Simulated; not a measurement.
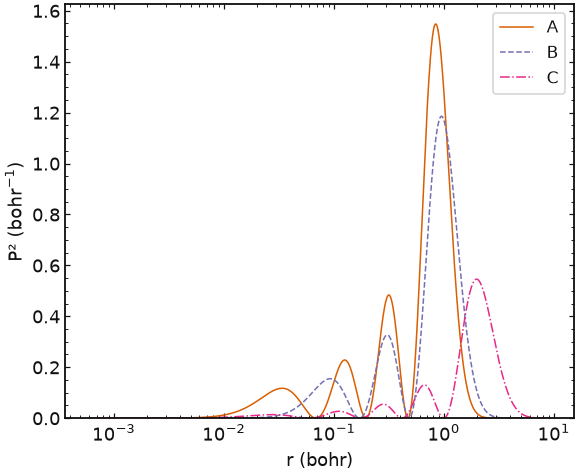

The neutral astatine atom; electrons: [Xe] 4f14 5d10 6s2 6p5 (6p1/2: 2, 6p3/2: 3). Theory: Dirac Kohn-Sham, BLYP, spin-unpolarised, spherical densities, finite nucleus (computed with the in-house radial solver).

The plot shows the radial probability densities P² (large components) of 5p3/2, 5d3/2 and 6p1/2.

Q: Which curve belongs to which orbital?

Answer: A is 5p3/2; B is 5d3/2; C is 6p1/2. 5p3/2: outer maximum at 0.842 bohr, ⟨r⟩ = 0.921 bohr, 3 nodes, eigenvalue −108.2 eV; 5d3/2: outer maximum at 0.950 bohr, ⟨r⟩ = 1.10 bohr, 2 nodes, eigenvalue −41.2 eV; 6p1/2: outer maximum at 1.98 bohr, ⟨r⟩ = 2.39 bohr, 4 nodes, eigenvalue −8.56 eV.

The run behind this needed 3.8 s of wall time on one thread (processor not recorded).
